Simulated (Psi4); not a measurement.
# M06-2X/cc-pwCVTZ (density fitting, sweep point 5) run of C3H4AlF (SMILES C#[C][Al]([CH3])[F])

What is the energy change on altering one bond length of C3H4AlF at M06-2X/cc-pwCVTZ (density fitting, sweep point 5)? 

The calculation is run with Psi4 1.11.

## (1) The system as given

The species is C3H4AlF (9 atoms), meant as a singlet with charge 0. As SMILES, `C#[C][Al]([CH3])[F]`. Geometry: relaxed at PBE0-D4/def2-TZVP.

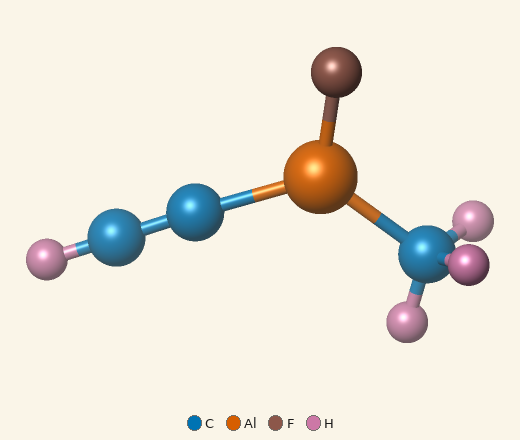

Viewed from a chosen angle; carbon blue, aluminium orange, fluorine brown, hydrogen pink.

## (2) The energy at M06-2X/cc-pwCVTZ (density fitting, sweep point 5)

c3h4alf.dat reads:

```
memory 1.6 GB

molecule {
  0 1
  C      0.214800     2.769900     0.344200
  C      0.305500     1.631300    -0.055000
  Al     0.406600    -0.178300    -0.626600
  C     -0.438400    -1.662200     0.274100
  F      1.286200    -0.460300    -1.993400
  H      0.139200     3.776200     0.690400
  H     -1.159600    -2.156900    -0.383600
  H      0.298900    -2.419800     0.555700
  H     -0.964600    -1.346100     1.177300
  symmetry c1
}

set puream true
set scf_type df
set dft_radial_points 99
set dft_spherical_points 590

result = energy("m06-2x/cc-pwCVTZ")
print_variables()
```

Command:

```bash
psi4 -i c3h4alf.dat -o c3h4alf.out -n 1
```

c3h4alf.out:

```text
[...]
  Running in c1 symmetry.
[...]
  Nuclear repulsion =  179.125009427369434
[...]
  Multiplicity = 1
[...]
  Nalpha       = 22
  Nbeta        = 22
[...]
    Number of basis functions: 287
[...]
   @DF-RKS iter   1:  -458.65431639804478   -9.43369e-01   3.28048e-03 ADIIS/DIIS
[...]
   @DF-RKS iter   9:  -459.03486761561510   -5.53175e-08   2.69727e-07 DIIS
[...]
    Orbital Energies [Eh]
    ---------------------
    Doubly Occupied:
       1A    -56.859602     2A    -25.195999     3A    -10.552071
       4A    -10.525480     5A    -10.520991     6A     -4.391059
       7A     -2.897911     8A     -2.893963     9A     -2.892329
      10A     -1.281644    11A     -0.843165    12A     -0.781504
      13A     -0.622968    14A     -0.553637    15A     -0.503943
      16A     -0.497837    17A     -0.478387    18A     -0.468318
      19A     -0.465045    20A     -0.374254    21A     -0.357568
      22A     -0.352331
[...]
  @DF-RKS Final Energy:  -459.03486761561510
   => Energetics <=
    Nuclear Repulsion Energy =            179.1250094273694344
    One-Electron Energy =                -989.2976882262690879
    Two-Electron Energy =                 373.5613480989880486
    DFT Exchange-Correlation Energy =     -22.4235369157035329
    Empirical Dispersion Energy =           0.0000000000000000
    VV10 Nonlocal Energy =                  0.0000000000000000
    Total Energy =                       -459.0348676156150987
[...]
 Multipole Moments:
 ------------------------------------------------------------------------------------
     Multipole            Electronic (a.u.)      Nuclear  (a.u.)        Total (a.u.)
 ------------------------------------------------------------------------------------
 L = 1.  Multiply by 2.5417464519 to convert [e a0] to [Debye]
 Dipole X            :          3.4924186           -3.9289762           -0.4365576
 Dipole Y            :          1.8592041           -1.7874409            0.0717632
 Dipole Z            :         -4.7160536            5.3780094            0.6619558
 Magnitude           :                                                    0.7961897
[...]
```

Wall time 2.1 min (1 thread of Intel Xeon at 2.60GHz (Ice Lake), shared host); peak memory 1.4 GiB.

## (3) The distorted shape at the same level

job.dat reads:

```
memory 1600 mb

molecule geom {
  C     -0.225009     2.910903     1.027614
  C     -0.134309     1.772303     0.628414
  Al    -0.033209    -0.037297     0.056814
  C     -0.878209    -1.521197     0.957514
  F      1.286200    -0.460300    -1.993400
  H     -0.300609     3.917203     1.373814
  H     -1.599409    -2.015897     0.299814
  H     -0.140909    -2.278797     1.239114
  H     -1.404409    -1.205097     1.860714
  symmetry c1
}

set globals {
  puream               true
  scf_type             df
  dft_radial_points    99
  dft_spherical_points 590
}

energy('m06-2x/cc-pwCVTZ')
print_variables()
```

Command:

```bash
psi4 -n 1 job.dat job.out
```

job.out:

```text
[...]
  Running in c1 symmetry.
[...]
  Nuclear repulsion =  161.409170252169702
[...]
  Multiplicity = 1
[...]
  Nalpha       = 22
  Nbeta        = 22
[...]
    Number of basis functions: 287
[...]
   @DF-RKS iter   1:  -458.49240612855556   -1.04305e+00   3.42392e-03 DIIS/ADIIS
[...]
   @DF-RKS iter  10:  -458.91544158025772   -1.91102e-07   3.07633e-07 DIIS
[...]
    Orbital Energies [Eh]
    ---------------------
    Doubly Occupied:
       1A    -56.935524     2A    -25.097921     3A    -10.579304
       4A    -10.554899     5A    -10.552932     6A     -4.459518
       7A     -2.965803     8A     -2.961777     9A     -2.960091
      10A     -1.137088    11A     -0.867757    12A     -0.811028
      13A     -0.645382    14A     -0.531804    15A     -0.499083
      16A     -0.496867    17A     -0.416413    18A     -0.385356
      19A     -0.382024    20A     -0.368336    21A     -0.367676
      22A     -0.367318
[...]
  @DF-RKS Final Energy:  -458.91544158025772
   => Energetics <=
    Nuclear Repulsion Energy =            161.4091702521697016
    One-Electron Energy =                -953.6207603843615743
    Two-Electron Energy =                 355.6547664773051451
    DFT Exchange-Correlation Energy =     -22.3586179253710000
    Empirical Dispersion Energy =           0.0000000000000000
    VV10 Nonlocal Energy =                  0.0000000000000000
    Total Energy =                       -458.9154415802577205
[...]
 Multipole Moments:
 ------------------------------------------------------------------------------------
     Multipole            Electronic (a.u.)      Nuclear  (a.u.)        Total (a.u.)
 ------------------------------------------------------------------------------------
 L = 1.  Multiply by 2.5417464519 to convert [e a0] to [Debye]
 Dipole X            :          3.2252615           -4.5264198           -1.3011584
 Dipole Y            :          1.9813489           -1.5959002            0.3854487
 Dipole Z            :         -4.2928911            6.3063699            2.0134788
 Magnitude           :                                                    2.4281023
[...]
```

It took 2.2 min on 1 thread of Intel Xeon at 2.60GHz (Ice Lake), shared host; peak memory 1.4 GiB.

## (4) What came out

At M06-2X/cc-pwCVTZ (density fitting, sweep point 5):

| quantity | value |
| --- | --- |
| first shape: total energy | -459.03487 Eh |
| first shape: dipole moment | 2.02 D |
| first shape: HOMO energy | -9.59 eV |
| first shape: LUMO energy | -0.62 eV |
| first shape: HOMO–LUMO gap | 8.97 eV |
| distorted shape: total energy | -458.91544 Eh |
| distorted shape: dipole moment | 6.17 D |
| distorted shape: HOMO energy | -10.00 eV |
| distorted shape: LUMO energy | -1.61 eV |
| distorted shape: HOMO–LUMO gap | 8.38 eV |
| energy change with the Al3–F5 bond stretched from 1.650 to 2.474 Å | 3.250 eV |

In words: With the Al3–F5 bond stretched from 1.650 to 2.474 Å the energy rises by 3.25 eV (75 kcal/mol). The first shape isn't relaxed at this level, so the change isn't measured from a minimum.
